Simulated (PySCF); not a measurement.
## Electronic structure of C$_{4}$H$_{5}$F$_{2}$N$_{2}$Si (doublet) in real space

Input file:

```
{"job": {"kind": "epr", "basis": "pcH-1"}, "charge": 0, "multiplicity": 2}
N      1.517861     0.354361    -1.719543
C      1.914274    -0.219758    -0.725660
C      1.049245    -0.506706     0.523252
F      0.444886    -1.712893     0.333719
F      1.880636    -0.697127     1.585802
C      0.043644     0.579467     0.792284
Si    -1.295281     0.668674    -0.574051
C     -2.558513    -0.631741    -0.106260
N     -3.341543    -1.416810     0.178730
H      2.924063    -0.625859    -0.601569
H     -0.407713     0.375282     1.765934
H      0.583461     1.522735     0.867929
H     -0.796072     0.343568    -1.903705
H     -1.959627     1.966333    -0.439027
```

Launched as:

```sh
OMP_NUM_THREADS=1 python probes_run.py task.json out
```

Geometry: GFN2-xTB.

Method: UKS B3LYP, pcH-1 on C F H N Si, non-relativistic, mean-field spin-orbit, GIAO (PySCF).

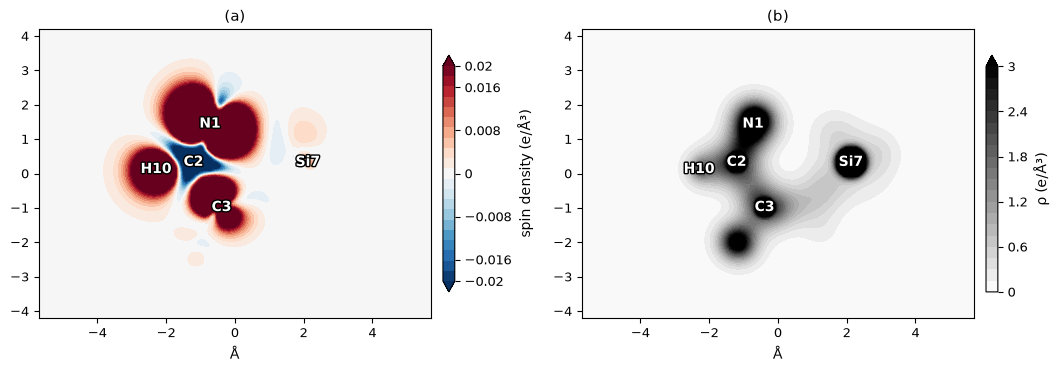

Figure 1. (a) spin density; (b) total electron density on the plane of atoms N1, C2 and H10.

### Read the bonding off the picture.

Atoms in the plane: N, C, Si and H.
C–H (1.10 Å): ρ is about 2 e/Å³ halfway.
C–N (1.21 Å): ρ at the midpoint is about 3.2 e/Å³.
C–C (1.55 Å): the density is about 1.6 e/Å³ at the midpoint.
The unpaired spin (1 electron) lies mostly on N1 (about 0.7), C3 (about 0.1) and H10 (about 0.1), in electrons by Hirshfeld's partition.

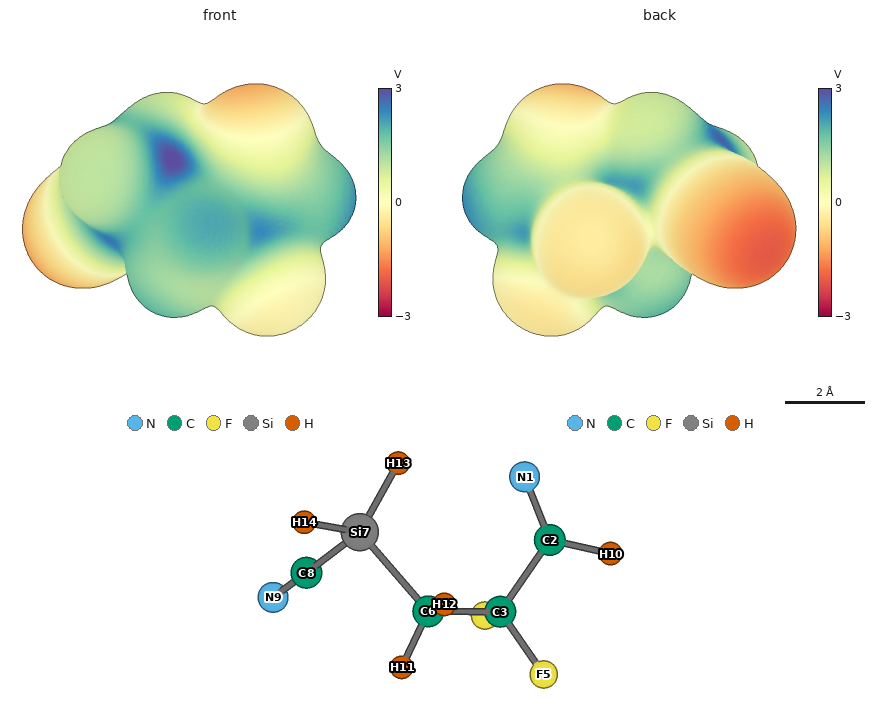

Figure 2. The electrostatic potential painted on the density surface at 0.004 e/bohr³, seen from the front and from behind; the colour scale runs from red (negative) to blue (positive). The bare structure is drawn below in the same view.

### Which sites attract a positive test charge, and which a negative one?

A positive charge is drawn to the negative regions and a negative charge to the positive ones. The most negative region (about −2.0 V, or −46 kcal/mol for a unit charge) lies over N9, the most positive (about +2.8 V, or +65 kcal/mol for a unit charge) over Si7. N9 is the likeliest acceptor of a hydrogen bond.

Run time: the PySCF run behind this (14 atoms in its input) took 1.8 min of wall time on one thread of Arm Neoverse V2, with a peak memory of 0.98 GiB. The host was shared, so the time is rough.
